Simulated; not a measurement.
# Re(0001) / 4.5 Å / 2 layers Au(111) / 4.5 Å / Re(0001) under bias, part 2 of 2

Wanted: I(V), the biased transmission and the potential profile of Re(0001) / 4.5 Å / 2 layers Au(111) / 4.5 Å / Re(0001).

unnamed code; plane-wave DFT, PBE, PAW files; density and current solved under bias between two reservoirs (Landauer), atoms on ideal sites; PAW set soft_1.

So far. Step 2 (With a voltage probe of 25 meV): The biased cycles converged, and the potential of a lead differs from one period to the next by at most 103 meV, more than the few hundredths of an eV wanted.

## 3. Coherent transport alone

The probe is taken away, which leaves coherent transport: elastic scattering and the film's resonances stay, the loss of phase and energy in the film goes, and states bound in the film are filled by rule, by the side they lie on.

input.yaml reads:

```yaml
crystal:
  lattice:
    - [2.7608, 0.0, 0.0]
    - [-1.3804, 2.3909229348, 0.0]
    - [0.0, 0.0, 70.1509817496]
  atoms:
    - { symbol: Re, position: [0.3333333333, 0.6666666667, 0.099784776] }
    - { symbol: Re, position: [0.6666666667, 0.3333333333, 0.1315605252] }
    - { symbol: Re, position: [0.3333333333, 0.6666666667, 0.1633362743] }
    - { symbol: Re, position: [0.6666666667, 0.3333333333, 0.1951120235] }
    - { symbol: Re, position: [0.3333333333, 0.6666666667, 0.2268877727] }
    - { symbol: Re, position: [0.6666666667, 0.3333333333, 0.2586635218] }
    - { symbol: Re, position: [0.3333333333, 0.6666666667, 0.290439271] }
    - { symbol: Re, position: [0.6666666667, 0.3333333333, 0.3222150202] }
    - { symbol: Re, position: [0.3333333333, 0.6666666667, 0.3539907693] }
    - { symbol: Re, position: [0.6666666667, 0.3333333333, 0.3857665185] }
    - { symbol: Re, position: [0.3333333333, 0.6666666667, 0.4175422677] }
    - { symbol: Au, position: [0.6666666667, 0.3333333333, 0.4816896237] }
    - { symbol: Au, position: [0.0, 0.0, 0.5183103763] }
    - { symbol: Re, position: [0.3333333333, 0.6666666667, 0.5824577323] }
    - { symbol: Re, position: [0.6666666667, 0.3333333333, 0.6142334815] }
    - { symbol: Re, position: [0.3333333333, 0.6666666667, 0.6460092307] }
    - { symbol: Re, position: [0.6666666667, 0.3333333333, 0.6777849798] }
    - { symbol: Re, position: [0.3333333333, 0.6666666667, 0.709560729] }
    - { symbol: Re, position: [0.6666666667, 0.3333333333, 0.7413364782] }
    - { symbol: Re, position: [0.3333333333, 0.6666666667, 0.7731122273] }
    - { symbol: Re, position: [0.6666666667, 0.3333333333, 0.8048879765] }
    - { symbol: Re, position: [0.3333333333, 0.6666666667, 0.8366637257] }
    - { symbol: Re, position: [0.6666666667, 0.3333333333, 0.8684394748] }
    - { symbol: Re, position: [0.3333333333, 0.6666666667, 0.900215224] }
kpoints:
  mp_grid: { grid: [8, 8, 1] }
hamiltonian:
  xc: pbe
  pseudopotentials: { kind: paw, paw: { folder: soft_1 } }
scf:
  occupations: { method: fermi_dirac, width: 0.1 }
  max_iter: 80
output:
  current_voltage:
    leads: [[4, 6], [17, 19]]
    bias: [0.5]
    kmesh: [16, 16]
    de: 0.036
    electrode_ends: [10, 13]
  write_potential: true
  write_density: true
  volumetric_format: npy
```

Started as:

```console
$ dft run input.yaml --threads 4 --pin off --max-ram 15360MiB --backend cpu --events-out ev --progress --plain --runs-dir out
```

Numbers of over 12 decimals in the logs are rounded to 6 here.

Output:

```text
[...]
Crystal: 24 atoms, lattice volume = 463.057 Å³
Basis set: ecut = 420 eV, 9025 PW (Γ)
Bands: 221, of which v1, the nominal top of the filled ones, is band 184 counted from 1 (183 counted from 0)
Symmetry: 6 space group operations
[...]
k-points: 10 of 64 (time reversal used)
[...]
SCF iter   1: F=—  HF=-265438.654858 eV  |F-HF|=—  |Δ(HF+E_count)|=         —  Δρ=1.34e-1  dr2=5.71e3  ethr=3.10e-3  ⟨swp⟩=7.3  Hψ=8615  notcnv=0  defer=4
[...]
SCF iter  15: F=-265422.068294 eV  HF=-265422.068294 eV  |F-HF|=1.40e-9  |Δ(HF+E_count)|=  1.16e-10  Δρ=6.14e-7  dr2=3.71e-9  ethr=2.72e-11  ⟨swp⟩=8.9  Hψ=7824  notcnv=0
SCF 1 converged in 15 iterations: F = -265422.068294 eV  dr2 = 3.71e-9
[...]
bias +0 V, iteration  1: dr2 2.33e-1 eV, mean Fermi level 17.2426 eV
bias +0 V, iteration  2: dr2 2.18e-3 eV, mean Fermi level 17.2419 eV
bias +0 V, iteration  3: dr2 9.20e-4 eV, mean Fermi level 17.2427 eV
bias +0 V, iteration  4: dr2 4.06e-5 eV, mean Fermi level 17.2429 eV
bias +0 V, iteration  5: dr2 2.30e-6 eV, mean Fermi level 17.2431 eV
bias +0 V, iteration  6: dr2 1.81e-7 eV, mean Fermi level 17.2432 eV
bias +0 V, iteration  7: dr2 2.58e-8 eV, mean Fermi level 17.2433 eV
bias +0.5 V, iteration  1: dr2 6.92e2 eV, mean Fermi level 17.2553 eV
bias +0.5 V, iteration  2: dr2 1.06e2 eV, mean Fermi level 17.2411 eV
bias +0.5 V, iteration  3: dr2 1.13e0 eV, mean Fermi level 17.2406 eV
bias +0.5 V, iteration  4: dr2 6.35e-3 eV, mean Fermi level 17.2406 eV
bias +0.5 V, iteration  5: dr2 3.96e-4 eV, mean Fermi level 17.2408 eV
bias +0.5 V, iteration  6: dr2 5.25e-5 eV, mean Fermi level 17.2409 eV
bias +0.5 V, iteration  7: dr2 9.37e-6 eV, mean Fermi level 17.2409 eV
bias +0.5 V, iteration  8: dr2 3.47e-7 eV, mean Fermi level 17.2409 eV
bias +0.5 V, iteration  9: dr2 3.28e-8 eV, mean Fermi level 17.2409 eV
transmission: 147 of 1470 steps passed
transmission: 294 of 1470 steps passed
[...]
transmission: 1470 of 1470 steps passed
[...]
SCF converged after 15 iterations
Free energy (F): -265422.068294 eV
[...]
Internal energy: -265421.357723 eV  (E = F + TS)
E sigma→0 (E₀):  -265421.713008 eV
Entropy (-TS):   -0.710571 eV (-29.607 meV/atom)
Fermi energy:    17.236008 eV
[...]
--- Band table (eV; the first three rows and the last of 10) ---
  k-point 0: bands = [... 180 lower, 16.1640, 16.1640, 16.1921, 16.3081, 16.3081, 16.3081, 16.3081, 16.3596, ... 33 higher]
  k-point 1: bands = [... 180 lower, 16.3005, 16.3005, 16.3177, 16.3459, 16.4526, 16.4578, 16.4578, 16.4709, ... 33 higher]
  k-point 2: bands = [... 180 lower, 16.5890, 16.5890, 16.8421, 16.8421, 17.1203, 17.1203, 17.4165, 17.4165, ... 33 higher]
  k-point 9: bands = [... 180 lower, 17.1859, 17.1859, 17.3896, 17.3896, 17.7691, 17.7692, 18.3622, 18.3623, ... 33 higher]
--- Current–voltage curve ---
[...]
electrodes : end at 29.29 and 40.86 Å
  density    : 327 bands, filled at a thermal energy of 1.000e-1 eV; current at 300 K
[...]
At 0 V the conductance is 3.8417e-6 S, 5.8200e13 S/m².
```

The job ended after 7.7 min (4 threads of Arm Neoverse V1, shared host; peak memory 3.7 GiB; 25 min of CPU time).

Numbers from this step:

| Property | Result |
| --- | --- |
| conductance at 0 V | 5.82e13 S/m² |
| conductance at 0 V per cell | 0.04958 G₀ |
| current at 0.5 V | 8.00e-7 A |
| voltage drop at 0.5 V | 0.4845 V |
| I/V at the lowest positive bias, per cell | 0.02064 G₀ |

Cell area 6.601 Å². Table of current through one cell, I by bias:

```csv
bias (V),"current through one cell, I (μA)"
0.000,0
0.500,0.800
```

Curves for up to five of the biases; the window between the two Fermi levels is ±V/2. The transmission per spin, zone mean by energy, zero at the mean Fermi level; read off at these points:

```csv
energy (eV),0 V,0.5 V
-0.540,-,0.0587
-0.468,-,0.0342
-0.360,-,0.0109
-0.288,0.102,0.0116
-0.252,0.111,0.0326
-0.216,0.0603,0.0499
-0.108,0.0244,0.0140
-0.036,0.0544,0.00989
0.000,0.0622,0.0149
0.036,0.0545,0.0280
0.108,0.0123,0.0126
0.216,0.0147,0.0379
0.288,0.0369,0.0132
0.360,-,0.00907
0.468,-,0.00812
0.540,-,0.0187
```

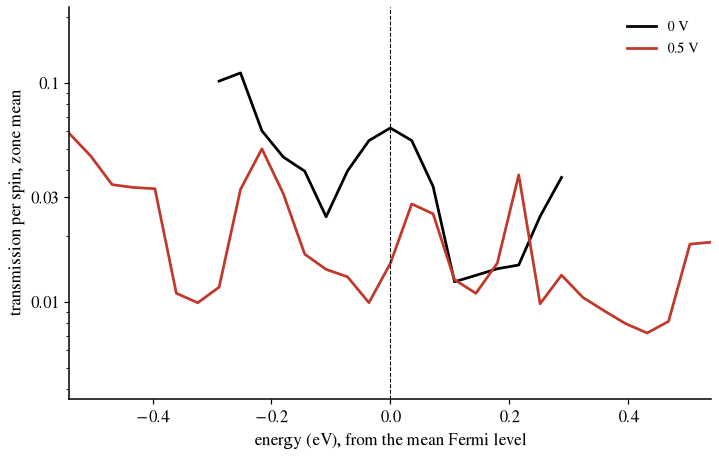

Transmission per spin, zone mean against energy.

Table of open channels of the leads at 0 V, zone mean by energy, zero at the Fermi level:

```csv
energy (eV),channels left,channels right
-0.288,1.40,1.40
-0.252,1.38,1.38
-0.216,1.45,1.45
-0.180,1.42,1.42
-0.144,1.45,1.45
-0.108,1.33,1.33
-0.072,1.26,1.26
-0.036,1.26,1.26
0.000,1.23,1.23
0.036,1.28,1.28
0.072,1.30,1.30
0.108,1.21,1.21
0.144,1.21,1.21
0.180,1.21,1.21
0.216,1.22,1.22
0.252,1.31,1.31
0.288,1.29,1.29
```

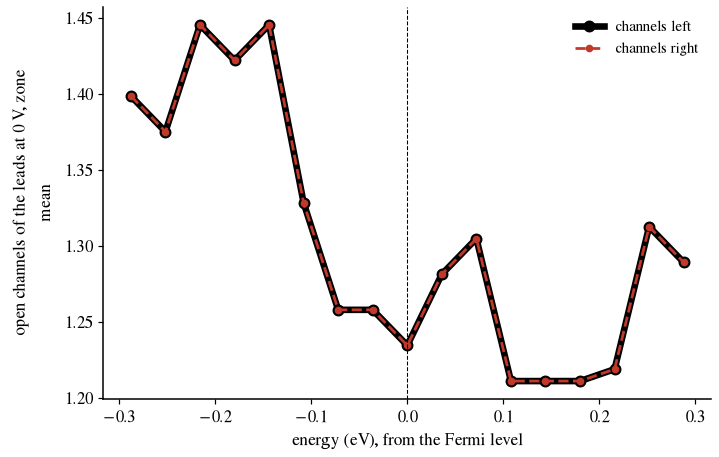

Open channels of the leads at 0 V, zone mean, plotted against energy.

Hartree potential energy less that at 0 V, planar mean, 0.5 V against z:

```csv
z (Å),"Hartree potential energy less that at 0 V, planar mean, 0.5 V (eV)"
0,-0.00336
5,0.231
10,0.248
15,0.246
20,0.243
25,0.239
30,0.229
35,0.0236
40,-0.232
45,-0.244
50,-0.250
55,-0.251
60,-0.253
65,-0.240
70,-0.0107
```

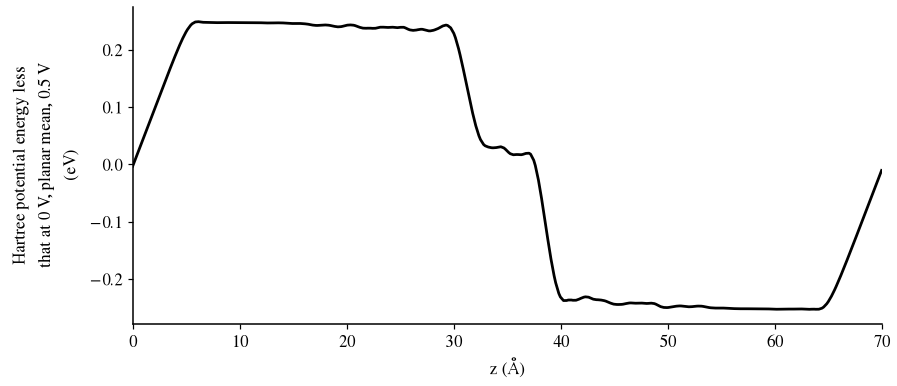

Hartree potential energy less that at 0 V, planar mean, 0.5 V, plotted against z.

The conductance at 0 V is 5.8e13 S/m², 0.25 % over the 5.8e13 S/m² of the last finished run.

## 4. Results

| Property | Result |
| --- | --- |
| conductance at 0 V, with the probe | 5.8e13 S/m² |
| current density at 0.5 V, with the probe | 1.39e13 A/m² |
| voltage drop at 0.5 V, with the probe | 0.481 V |

In words: With the voltage probe the junction passes 1.4e13 A/m² at 0.5 V and has a conductance of 5.8e13 S/m² at 0 V. With 0.049 G0 per surface cell the junction is in the tunnelling regime. 96.2 % of the bias falls between the cuts in the two leads at 0.5 V, the rest at the reservoirs. The conductance at 0 V is 2.1 times I/V at 0.5 V: with the probe the transmission lists the coherent part alone, so this isn't traced here. The leads' potential fails to repeat by up to 103 meV, more than the few hundredths of an eV wanted. On every other k-point the current with the probe differs by up to 12 % (at 0.5 V), so the mesh isn't converged. On every other k-point the current without the probe differs by up to 14 % (at 0.5 V), so the mesh isn't converged. With the voltage probe the current at 0.5 V is 1.14 times that of coherent transport alone; a probe lets electrons enter the film and leave at another wavevector and energy, and it also changes the film's filling under bias. Spin-orbit coupling is left out, which matters for Au and Re. Au(111) is compressed by 4.3 % in plane to fit Re(0001), at its own atomic volume.

[Logs are printed without paths, hosts, clocks, repeated set-up lines and the standing remarks that a program may print on its own settings, such as how far it seeks lower states.]

[Hosts, paths, dates, database ids (printed as entryN), source tags and the programs' standing remarks are cut or masked in the printed files.]
